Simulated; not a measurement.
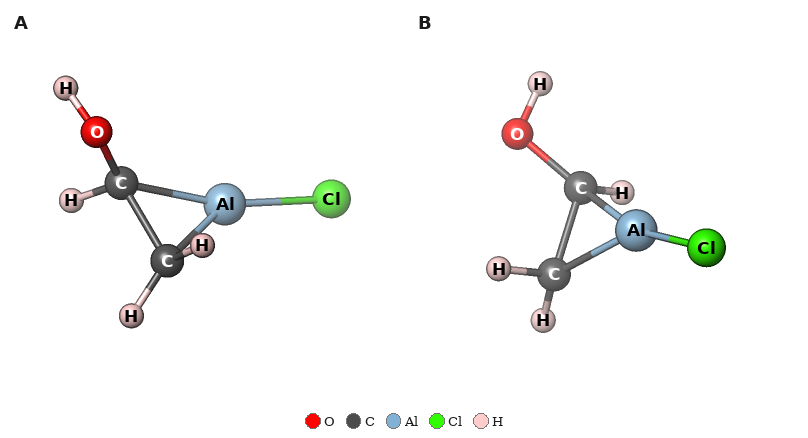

Atoms fade into the background with distance from the viewer. The geometry was computed by an optimisation with PBE-D4/def2-SVP. No frequency run is at hand to confirm it as a minimum.

Q: How are A and B related: the same structure turned, mirror images, conformers, diastereomers or constitutional isomers?

A: They are the same structure, C2H4AlClO (O[C@@H]1[CH2][Al]1[Cl]), seen from two directions: a rotation takes one into the other. The geometry is chiral (C1), so its mirror image would differ.

Run time: the calculation behind this (9 atoms in its input) took 26 s of wall time on 4 threads of Arm Neoverse V1. The host was shared, and the program was a development build.
